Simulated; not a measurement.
# Bands, cutoff and cost in G0W0 for BiTeBr (2H monolayer (Janus))

Aim: see how the G0W0 gap of BiTeBr (2H monolayer (Janus)) on PBE moves with empty bands and screening cutoff, and what each rung costs.

Main program and level: unnamed code; G0W0 on PBE, plane waves, PAW.

## 1. The starting structure

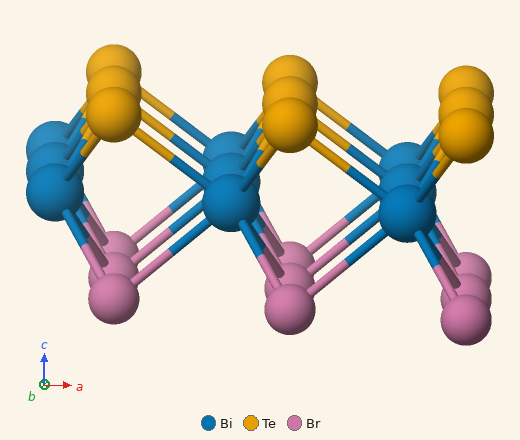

Start, viewed nearly edge on; bismuth blue, tellurium orange, bromine pink. 3×3×1 cells are drawn.

The cell holds 3 atoms: 1 Bi, 1 Te and 1 Br. Its edges and angles: a = 4.228 Å, b = 4.228 Å, c = 30.900 Å, α = 90.0°, β = 90.0°, γ = 120.0°. Vacuum lies along c.

The structure was relaxed with PBE. The runs that relaxed it are not among those shown. Spin-orbit coupling is left out unless a step names it. The default PAW set here is soft_2. Its files were made with PBE. The Coulomb interaction is cut off across the vacuum.

## 2. 104 empty bands, screening to 21 eV

Now the one-shot GW correction: screening in the RPA, then the self-energy of the levels asked for.

The input, input.yaml:

```yaml
crystal:
  lattice:
    - [4.2283714997, 0.0, 0.0]
    - [-2.1141857498, 3.6618771354, 0.0]
    - [0.0, 0.0, 30.9]
  atoms:
    - { symbol: Bi, position: [0.3333333333, 0.6666666667, 0.5025204869] }
    - { symbol: Te, position: [0.6666666667, 0.3333333333, 0.5623106309] }
    - { symbol: Br, position: [0.6666666667, 0.3333333333, 0.4376893691] }
  periodic: [true, true, false]
kpoints:
  mp_grid: { grid: [6, 6, 1] }
hamiltonian:
  xc: pbe
scf:
  occupations: { method: fixed }
gw:
  n_empty_bands: 104
  ecut_chi: 21.0
  qp_bands: [v2, c2]
  qp_kpoints: band_edges
  screening: { model: contour_deformation }
```

Started as:

```bash
$ dft run input.yaml --threads 8 --pin off --max-ram 13824MiB --backend cpu --events-out ev --progress --plain --runs-dir out
```

Numbers of over 12 decimals in the logs are rounded to 6 here.

The log of the run:

```text
Engine: dft, aarch64-unknown-linux-gnu
Pseudopotentials: kind: paw
Pseudopotential: Bi, paw, valence charge 15, recommended cutoff 420 eV (normal), Bi.paw
Pseudopotential: Te, paw, valence charge 16, recommended cutoff 420 eV (normal), Te.paw
Pseudopotential: Br, paw, valence charge 7, recommended cutoff 420 eV (normal), Br.paw
Functional definition: PBE
  parameter kappa = 0.804
  parameter beta = 0.066725
  exchange = pbe_x(kappa = kappa, mu = beta*pi^2/3)
  correlation = pbe_c(beta = beta)
Crystal: 3 atoms, lattice volume = 478.449 Å³
Basis set: ecut = 420 eV, 9301 PW (Γ)
Bands: 23, of which v1, the nominal top of the filled ones, is band 19 counted from 1 (18 counted from 0)
Symmetry: 6 space group operations
Space group: P3m1 (ITA 156), of the structure as read, at distance tolerance 7.8e-5 Å
k-points: 7 of 36 (time reversal used)
Non-local potential: Bi, projectors of the file, l = 0: 2, l = 1: 2, l = 2: 2, l = 3: 2
Non-local potential: Te, projectors of the file, l = 0: 2, l = 1: 2, l = 2: 2, l = 3: 2
Non-local potential: Br, projectors of the file, l = 0: 2, l = 1: 2, l = 2: 2
PAW form: soft (Blöchl's): semilocal exchange-correlation on the pseudo side does not see the compensation charge
PAW one-centre angular grid: Bi, 590 points (default); XC on 64 Gauss nodes
PAW one-centre angular grid: Te, 590 points (default); XC on 64 Gauss nodes
PAW one-centre angular grid: Br, 110 points (default); XC on 64 Gauss nodes
Initial density: superposition of atomic densities (neutral atoms: chi_scale 0, normalization atom), corrected by the library's trained network
Initial wavefunctions: pseudopotential atomic-orbital guess
Functional: x = pbe(κ = 0.804, μ = 0.219515), c = pbe(β = 0.066725)
SCF iter   1: F=—  HF=-22160.836568 eV  |F-HF|=—  |Δ(HF+E_count)|=         —  Δρ=1.26e-3  dr2=1.02e-1  ethr=1.77e-3  ⟨swp⟩=7.6  Hψ=800  notcnv=0  defer=11
preconditioner: auto → Resta (q_TF=auto, 1.789 Å⁻¹)  ε∞=1.7  [insulator: Δε(μ)=1.874 eV  Ē_g=8.446 eV  n_scr=46 (ndim 8)  ℏωp=7.2 eV  f_vac=0.751  ε∞_Penn≈1.7  vacuum switching on, ρ_ref=5.2e-3 e/Å³]
SCF iter   2: F=—  HF=-22160.888749 eV  |F-HF|=—  |Δ(HF+E_count)|=   5.22e-2  Δρ=3.28e-3  dr2=7.41e-1  ethr=2.67e-4  ⟨swp⟩=5.1  Hψ=487  notcnv=0  defer=11  recentre
SCF iter   3: F=—  HF=-22160.829048 eV  |F-HF|=—  |Δ(HF+E_count)|=   5.97e-2  Δρ=5.55e-4  dr2=5.22e-3  ethr=2.67e-4  ⟨swp⟩=4.0  Hψ=230  notcnv=0  defer=12
SCF iter   4: F=—  HF=-22160.830924 eV  |F-HF|=—  |Δ(HF+E_count)|=   1.88e-3  Δρ=2.81e-4  dr2=1.09e-3  ethr=1.37e-5  ⟨swp⟩=3.1  Hψ=331  notcnv=0  defer=13
SCF iter   5: F=—  HF=-22160.831191 eV  |F-HF|=—  |Δ(HF+E_count)|=   2.66e-4  Δρ=1.47e-4  dr2=1.33e-4  ethr=2.87e-6  ⟨swp⟩=2.1  Hψ=212  notcnv=0  defer=13
SCF iter   6: F=—  HF=-22160.831264 eV  |F-HF|=—  |Δ(HF+E_count)|=   7.38e-5  Δρ=2.63e-5  dr2=3.52e-6  ethr=3.50e-7  ⟨swp⟩=3.4  Hψ=382  notcnv=0  defer=13
SCF iter   7: F=—  HF=-22160.831266 eV  |F-HF|=—  |Δ(HF+E_count)|=   1.44e-6  Δρ=7.53e-6  dr2=6.31e-7  ethr=9.26e-9  ⟨swp⟩=3.0  Hψ=335  notcnv=0  defer=11
SCF iter   8: F=—  HF=-22160.831266 eV  |F-HF|=—  |Δ(HF+E_count)|=   1.35e-7  Δρ=2.80e-6  dr2=1.40e-7  ethr=1.66e-9  ⟨swp⟩=3.0  Hψ=346  notcnv=0  defer=11
SCF iter   9: F=-22160.831266 eV  HF=-22160.831266 eV  |F-HF|=4.87e-9  |Δ(HF+E_count)|=   1.90e-8  Δρ=1.01e-6  dr2=1.17e-8  ethr=2.63e-10  ⟨swp⟩=20.0  Hψ=965  notcnv=0
SCF 1 converged in 9 iterations: F = -22160.831266 eV  dr2 = 1.17e-8
  greatest PAW one-centre occupation: 0.998 electrons in one spin orbital (limit 2), on the Te atom at site 1 (counted from 0), in its partial waves of l = 2
NSCF: frozen V_eff on 7 k-points
G₀W₀ screening: q 1/7
[... further progress lines ...]
SCF converged after 9 iterations
Free energy (F): -22160.831266 eV
Harris-Foulkes:  -22160.831266 eV  (|F-HF|=4.87e-9)
Internal energy: -22160.831266 eV  (E = F + TS)
E sigma→0 (E₀):  -22160.831266 eV
Fermi energy:    -6.248097 eV
--- Per-component energies (eV) ---
  E_band       = -905.974618
  E_kinetic    = 613.022352
  E_local      = -53806.926181  (includes V_loc(G=0)·N_el)
  E_nonlocal   = 321.407752
  E_hartree    = 26497.215258
  E_xc         = -539.231889
  E_vxc        = -350.509489  (∫ρ·V_xc dr)
  E_paw        = -17571.658336  (= ΣΔE_a)
  E_vpaw       = -677.390703  (= ΣTr[D̂ρ^β])
  E_aug_tail   = -0.000631  (compensation charges beyond the density's cutoff)
  E_ewald      = 22325.340409
  E_smearing   = -0.000000  (= −TS)
  E_closure    = 0.000000  (closes the sum)
  Σ components = -22160.831266   (vs F -22160.831266, Δ=0.00e0)
--- Band table (eV; the first three rows and the last of 7) ---
  k-point 0: bands = [... 15 lower, -7.3931, -6.9204, -6.2481, -6.2481, -4.0038, -3.7696, -3.7696, -1.1008]
  k-point 1: bands = [... 15 lower, -7.6352, -7.0850, -6.5113, -6.4437, -4.1675, -3.4180, -3.1018, -0.8061]
  k-point 2: bands = [... 15 lower, -8.0806, -7.2168, -6.8372, -6.8097, -4.2414, -3.0931, -3.0383, -0.3309]
  k-point 6: bands = [... 15 lower, -9.0842, -7.9282, -6.8787, -6.7134, -4.3892, -2.4793, -2.4639, 1.0648]
--- G₀W₀: contour deformation, 6 samples at zero and on the imaginary axis and 2 off it, 36 q-points, 104 empty bands' worth ---
  eigenvalues of the whole cell's RPA ε∞ on this k-mesh (on a slab, of 1 + 4πα/V) = 1.1844, 3.0513, 3.0513; static W/v taken at q = 0 is 0.526558
  gw.qp_kpoints: band_edges: 7 of 7 stored k-points solved, in 1 pass; an edge of the gap read off the rows below is read off those points alone
    ik  band        ε_KS         Σx   Σc(E_QP)       V_xc       Z   E_QP_lin       E_QP  E_QP is
     0    18     -6.2481   -16.0899     1.7177   -14.3971  0.7346    -6.2232    -6.2231  root
     0    19     -6.2481   -16.0899     1.7177   -14.3971  0.7346    -6.2232    -6.2231  root
     0    20     -4.0038    -9.5098    -2.5193   -12.9176  0.7628    -3.0895    -3.1153  root
     0    21     -3.7696    -9.8763    -2.5702   -13.4114  0.7456    -2.7688    -2.8048  root
     1    18     -6.5113   -16.4366     1.9572   -14.4326  0.7259    -6.5582    -6.5581  root
     1    19     -6.4437   -16.2265     1.7274   -14.4774  0.7293    -6.4654    -6.4654  root
     1    20     -4.1675    -9.3686    -2.4366   -12.6367  0.7541    -3.3130    -3.3361  root
     1    21     -3.4180   -10.1637    -2.6869   -13.8483  0.7363    -2.3730    -2.4202  root
     2    18     -6.8372   -16.9891     2.3008   -14.5536  0.7130    -6.9725    -6.9719  root
     2    19     -6.8097   -16.0522     2.0788   -13.8356  0.7149    -6.9481    -6.9474  root
     2    20     -4.2414    -9.2884    -2.3783   -12.4296  0.7529    -3.4599    -3.4786  root
     2    21     -3.0931   -10.1958    -2.8324   -14.0299  0.7259    -2.0356    -2.0913  root
     3    18     -6.9586   -17.1402     2.4083   -14.5691  0.7084    -7.1225    -7.1214  root
     3    19     -6.7710   -16.8767     2.4031   -14.2942  0.7078    -6.9516    -6.9503  root
     3    20     -4.2065    -8.6601    -2.5284   -11.9172  0.7529    -3.4605    -3.4778  root
     3    21     -3.4294    -8.9809    -2.6322   -12.4757  0.7488    -2.5376    -2.5668  root
     4    18     -6.9909   -17.2267     2.5725   -14.4375  0.7012    -7.2095    -7.2075  root
     4    19     -6.4246   -16.5428     1.8336   -14.6865  0.7273    -6.4472    -6.4471  root
     4    20     -3.7594    -9.3655    -2.5732   -12.7944  0.7472    -2.8755    -2.9036  root
     4    21     -3.6268    -9.6931    -2.6331   -13.2473  0.7398    -2.6702    -2.7057  root
     5    18     -6.9540   -17.0907     2.3766   -14.5400  0.7061    -7.1293    -7.1281  root
     5    19     -6.7268   -16.7216     2.2575   -14.3169  0.7124    -6.8747    -6.8739  root
     5    20     -4.0396    -9.2568    -2.4838   -12.5486  0.7437    -3.2081    -3.2316  root
     5    21     -3.1676    -9.5070    -2.8164   -13.2462  0.7369    -2.2021    -2.2449  root
     6    18     -6.8787   -16.8791     2.1824   -14.5526  0.7119    -7.0237    -7.0229  root
     6    19     -6.7134   -17.3522     2.5278   -14.6422  0.7063    -6.8969    -6.8956  root
     6    20     -4.3892    -9.0938    -2.3539   -12.2113  0.7473    -3.6068    -3.6257  root
     6    21     -2.4793    -9.9892    -2.9418   -13.9203  0.7198    -1.4323    -1.4899  root
```

Wall time 16 s (8 threads of Arm Neoverse V2, shared host); peak memory 2.1 GiB.

This step gave:

```yaml
bands_summed: 123
plane_waves_in_the_screening_matrix: 113
q_points_in_the_mesh: 36
g0w0_gap_on_the_mesh: 2.597 eV
k_of_the_valence_top: 0, 0, 0
k_of_the_conduction_bottom: 0.3333, 0.3333, 0
starting_gap_on_the_mesh: 1.859 eV
z_at_the_valence_top: 0.7346
z_at_the_conduction_bottom: 0.7473
least_direct_g0w0_gap_on_the_computed_points: 3.108 eV
```

The gap on the mesh goes from 1.86 eV to 2.60 eV, a correction of +0.74 eV. Between the two edge states, bare exchange in place of the xc potential would open the gap by 4.81 eV, and correlation takes back 4.07 eV.

## 3. 295 empty bands, screening to 42 eV

Bands and screening cutoff are moved together, since each hides the error of the other.

input.yaml: that of step 2 with these lines changed.

```diff
@@ -17,4 +17,4 @@
 gw:
-  n_empty_bands: 104
-  ecut_chi: 21.0
+  n_empty_bands: 295
+  ecut_chi: 42.0
   qp_bands: [v2, c2]
```

The log of the run:

```text
[...]
Crystal: 3 atoms, lattice volume = 478.449 Å³
Basis set: ecut = 420 eV, 9301 PW (Γ)
Bands: 23, of which v1, the nominal top of the filled ones, is band 19 counted from 1 (18 counted from 0)
Symmetry: 6 space group operations
[...]
k-points: 7 of 36 (time reversal used)
[...]
SCF iter   1: F=—  HF=-22160.836568 eV  |F-HF|=—  |Δ(HF+E_count)|=         —  Δρ=1.26e-3  dr2=1.02e-1  ethr=1.77e-3  ⟨swp⟩=7.6  Hψ=800  notcnv=0  defer=11
[...]
SCF iter   9: F=-22160.831266 eV  HF=-22160.831266 eV  |F-HF|=4.87e-9  |Δ(HF+E_count)|=   1.90e-8  Δρ=1.01e-6  dr2=1.17e-8  ethr=2.63e-10  ⟨swp⟩=20.0  Hψ=965  notcnv=0
SCF 1 converged in 9 iterations: F = -22160.831266 eV  dr2 = 1.17e-8
[...]
NSCF: frozen V_eff on 7 k-points
G₀W₀ screening: q 1/7
[... further progress lines ...]
SCF converged after 9 iterations
Free energy (F): -22160.831266 eV
[...]
Internal energy: -22160.831266 eV  (E = F + TS)
E sigma→0 (E₀):  -22160.831266 eV
Fermi energy:    -6.248097 eV
[...]
--- Band table (eV; the first three rows and the last of 7) ---
  k-point 0: bands = [... 15 lower, -7.3931, -6.9204, -6.2481, -6.2481, -4.0038, -3.7696, -3.7696, -1.1008]
  k-point 1: bands = [... 15 lower, -7.6352, -7.0850, -6.5113, -6.4437, -4.1675, -3.4180, -3.1018, -0.8061]
  k-point 2: bands = [... 15 lower, -8.0806, -7.2168, -6.8372, -6.8097, -4.2414, -3.0931, -3.0383, -0.3309]
  k-point 6: bands = [... 15 lower, -9.0842, -7.9282, -6.8787, -6.7134, -4.3892, -2.4793, -2.4639, 1.0648]
[...]
bands read: the sum over 314 bands ends inside a degenerate multiplet in 1 slot, whose members it reads at an even weight; the widest, k=0: bands 314 to 315 (counted from 1) at 1/2 each
[...]
0    18     -6.2481   -16.0899     1.4283   -14.3971  0.7268    -6.5146    -6.5126  root
     0    19     -6.2481   -16.0899     1.4283   -14.3971  0.7268    -6.5146    -6.5126  root
     0    20     -4.0038    -9.5098    -2.7579   -12.9176  0.7563    -3.3415    -3.3540  root
     0    21     -3.7696    -9.8763    -2.8421   -13.4114  0.7384    -3.0601    -3.0767  root
     1    18     -6.5113   -16.4366     1.6936   -14.4326  0.7184    -6.8249    -6.8217  root
     1    19     -6.4437   -16.2265     1.4694   -14.4774  0.7220    -6.7259    -6.7233  root
     1    20     -4.1675    -9.3686    -2.6709   -12.6367  0.7479    -3.5597    -3.5705  root
     1    21     -3.4180   -10.1637    -2.9585   -13.8483  0.7288    -2.6702    -2.6918  root
[...]
6    18     -6.8787   -16.8791     1.9688   -14.5526  0.7053    -7.2415    -7.2364  root
     6    19     -6.7134   -17.3522     2.3107   -14.6422  0.6999    -7.1193    -7.1127  root
     6    20     -4.3892    -9.0938    -2.5621   -12.2113  0.7414    -3.8248    -3.8339  root
     6    21     -2.4793    -9.9892    -3.1970   -13.9203  0.7130    -1.7153    -1.7451  root
```

The job ended after 61 s (8 threads; peak memory 5.8 GiB).

This step gave:

```yaml
bands_summed: 314
plane_waves_in_the_screening_matrix: 285
q_points_in_the_mesh: 36
g0w0_gap_on_the_mesh: 2.679 eV
k_of_the_valence_top: 0, 0, 0
k_of_the_conduction_bottom: 0.3333, 0.3333, 0
starting_gap_on_the_mesh: 1.859 eV
z_at_the_valence_top: 0.7268
z_at_the_conduction_bottom: 0.7414
least_direct_g0w0_gap_on_the_computed_points: 3.153 eV
```

Against the run with 6×6×1 mesh, 104 empty bands, screening to 21 eV, the gap moves by +0.08 eV.

## 4. 636 empty bands, screening to 70 eV

input.yaml: that of step 3 with these lines changed.

```diff
@@ -16,5 +16,6 @@
   occupations: { method: fixed }
+  convergence: { dr2_threshold: 1.0e-10 }
 gw:
-  n_empty_bands: 295
-  ecut_chi: 42.0
+  n_empty_bands: 636
+  ecut_chi: 70.0
   qp_bands: [v2, c2]
```

The log of the run:

```text
[...]
Crystal: 3 atoms, lattice volume = 478.449 Å³
Basis set: ecut = 420 eV, 9301 PW (Γ)
Bands: 23, of which v1, the nominal top of the filled ones, is band 19 counted from 1 (18 counted from 0)
Symmetry: 6 space group operations
[...]
k-points: 7 of 36 (time reversal used)
[...]
1    21     -3.4179   -10.1636    -3.1851   -13.8483  0.7257    -2.9090    -2.9184  root
[...]
6    18     -6.8786   -16.8791     1.7638   -14.5525  0.7014    -7.4548    -7.4414  root
     6    19     -6.7134   -17.3522     2.1010   -14.6422  0.6958    -7.3388    -7.3224  root
     6    20     -4.3892    -9.0938    -2.7350   -12.2113  0.7390    -4.0026    -4.0067  root
     6    21     -2.4792    -9.9891    -3.4127   -13.9203  0.7096    -1.9475    -1.9607  root
[key lines of the parts left out:]
SCF converged after 11 iterations
Free energy (F): -22160.831266 eV
Fermi energy:    -6.248026 eV
```

The job ended after 4.7 min (8 threads; peak memory 11 GiB).

Numbers from this step:

| Quantity | Value |
| --- | --- |
| bands summed | 655 |
| plane waves in the screening matrix | 613 |
| G0W0 gap on the mesh | 2.768 eV |
| k of the valence top | 0, 0, 0 |
| k of the conduction bottom | 0.3333, 0.3333, 0 |
| starting gap on the mesh | 1.859 eV |
| least direct G0W0 gap on the computed points | 3.200 eV |

Against the run with 6×6×1 mesh, 295 empty bands, screening to 42 eV, the gap moves by +0.09 eV.

(Continued in part 2 of 2.)

[Paths, hosts, dates, memory and timing lines, banners, echoed tables and standing remarks are left out of the program output.]

[Logs are printed without paths, hosts, clocks, repeated set-up lines and the standing remarks that a program may print on its own settings, such as how far it seeks lower states.]

[Runs of the session that timed out or met a known fault of the program may be left out.]

[Cells called generated may have been cut or substituted from an entry of the Crystallography Open Database or the Materials Project.]

[Hosts, paths, dates, database ids (printed as entryN), source tags and the programs' standing remarks are cut or masked in the printed files.]
